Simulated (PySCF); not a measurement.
```xyz
13
charge 0, multiplicity 1
O     1.1331    0.9526    1.2869
C     1.6850    0.2653    0.4634
O     3.0087    0.2972    0.2713
Si    0.7432   -0.9734   -0.6884
Si   -1.5132   -0.6912   -0.1347
P    -2.0358    1.4735   -0.5544
H     3.3702    0.9484    0.8991
H     1.2612   -2.3488   -0.4182
H     1.0386   -0.6138   -2.1080
H    -2.3492   -1.5588   -1.0223
H    -1.7304   -1.1120    1.2837
H    -1.3156    1.9350    0.5882
H    -3.2909    1.4101    0.1268
```

Describe the molecule in this file.

It has 13 atoms: 1 carbon, 7 hydrogen, 2 oxygen, 1 phosphorus and 2 silicon (CH₇O₂PSi₂). Its SMILES string is `O=C(O)[SiH2][SiH2]P`. It has no ring. Among its groups: carboxylic acid, Si–H bond. This geometry has C1 symmetry. Coordination: 1 C trigonal planar; 1 O bent; 2 Si tetrahedral; 1 P trigonal pyramidal.

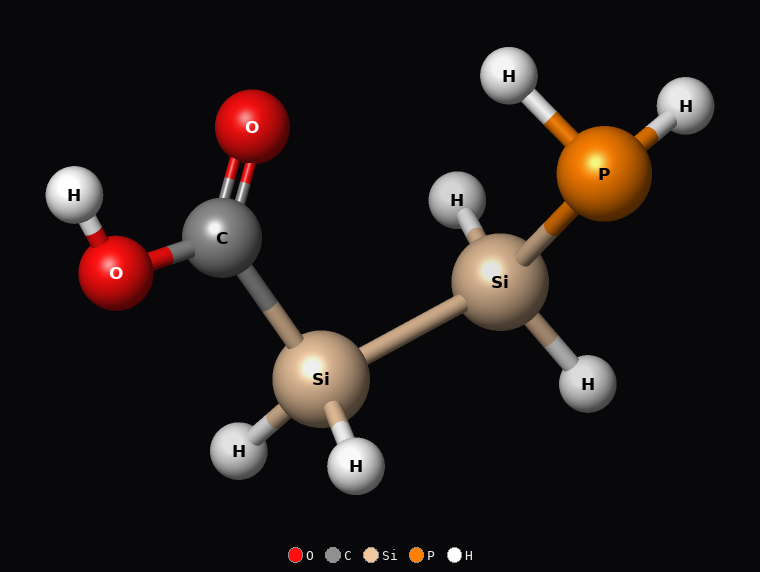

Simulated data, not a measurement (program: PySCF).

The PySCF run behind this (13 atoms in its input) took 74 s of wall time on one thread of Arm Neoverse V2, with a peak memory of 0.64 GiB. The host was shared with other jobs, which can slow a run.
